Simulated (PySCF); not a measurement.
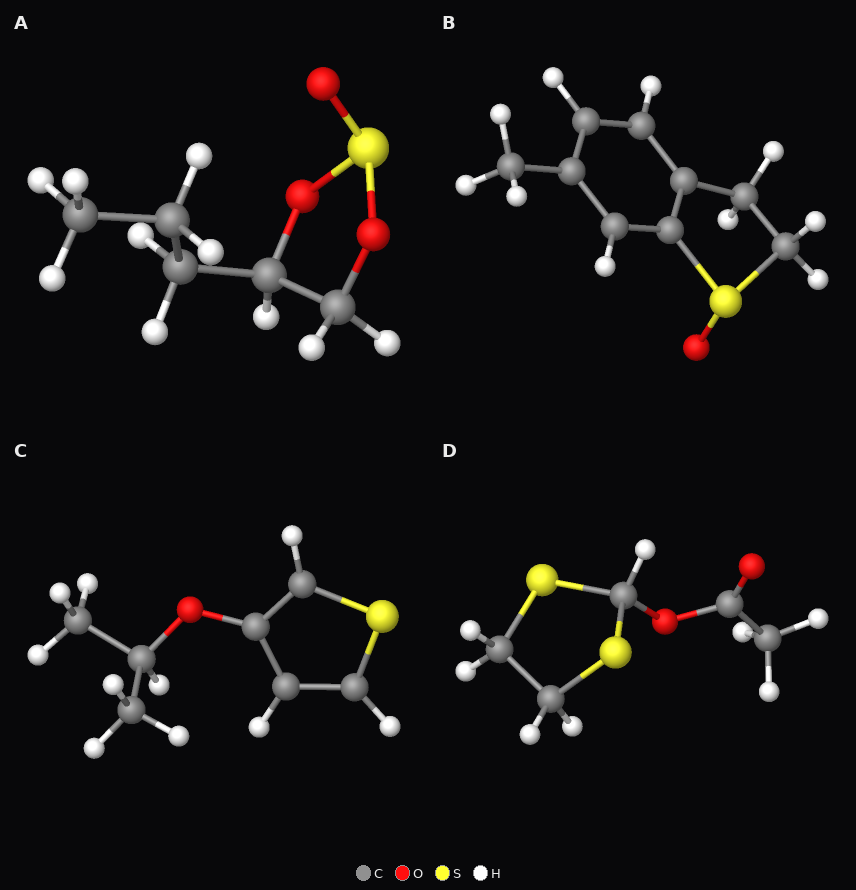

Source: calculation with PySCF.

### Which panel belongs to which SMILES?
(1) CC(=O)OC1SCCS1
(2) Cc1ccc2c(c1)[S@@](=O)CC2
(3) CCC[C@@H]1CO[S@](=O)O1
(4) CC(C)Oc1ccsc1

A is (3), B is (2), C is (4), D is (1).

Cost: 4 timed runs behind this (inputs of 17 to 21 atoms) took 2.2 to 3.8 min of wall time each, on one thread (processor not recorded).
